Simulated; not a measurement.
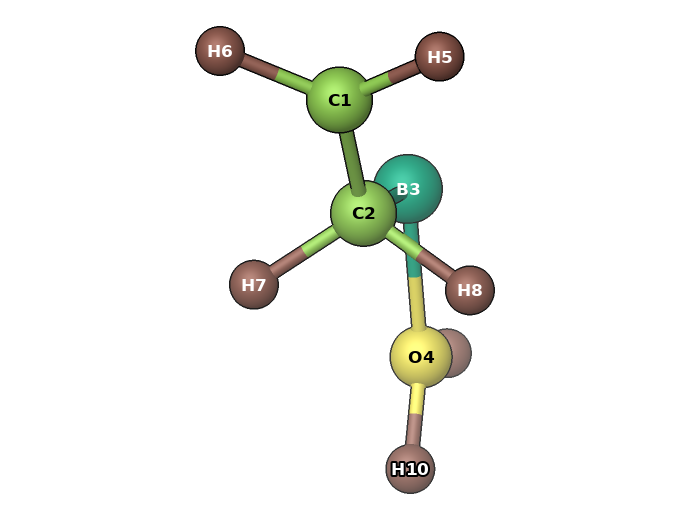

B3 lies behind C2. The molecule seen a little off the C2–B3 bond, C2 in front. Distant atoms are faded towards the background colour. Charge +1, singlet. The geometry was computed by an optimisation with PBE-D4/def2-SVP. No frequency run is at hand to confirm it as a minimum.

What is the torsion angle C1–C2–B3–O4? The sign is positive where the front bond must turn clockwise to cover the back bond.

180°, antiperiplanar (anti).

Time and hardware: the run behind this (10 atoms in its input) took 22 s of wall time on 2 threads of Arm Neoverse V2. The host was shared, so the time is rough. The program was a development build.
